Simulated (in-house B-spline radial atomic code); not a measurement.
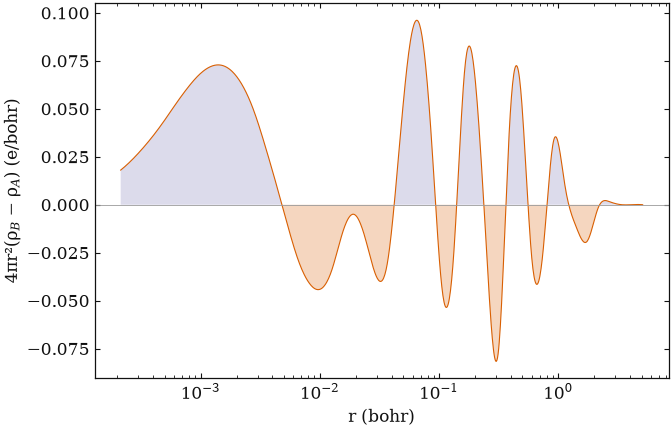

Pu¹⁰⁺ (Z = 94, 84 electrons) in [Xe] 4f14 5d10 5f2 6s2 6p2 (high spin) was computed by two methods: RPBE; TPSS. Both runs are scalar-relativistic, spin-polarised and spherical. Computed with an in-house B-spline radial code.

The plot shows the radial density of run B less that of run A; on the logarithmic r axis, areas aren't charges.

A is TPSS and B is RPBE.

How do the two densities differ?

B holds 0.027 electrons more than A where the difference is positive (most at r = 0.065 bohr) and as many fewer where it is negative (most at r = 0.30 bohr), out of 84 electrons.

Timing: of two timed runs behind this, the shorter took 0.33 s of wall time and the longer 0.57 s, on one thread (processor not recorded).
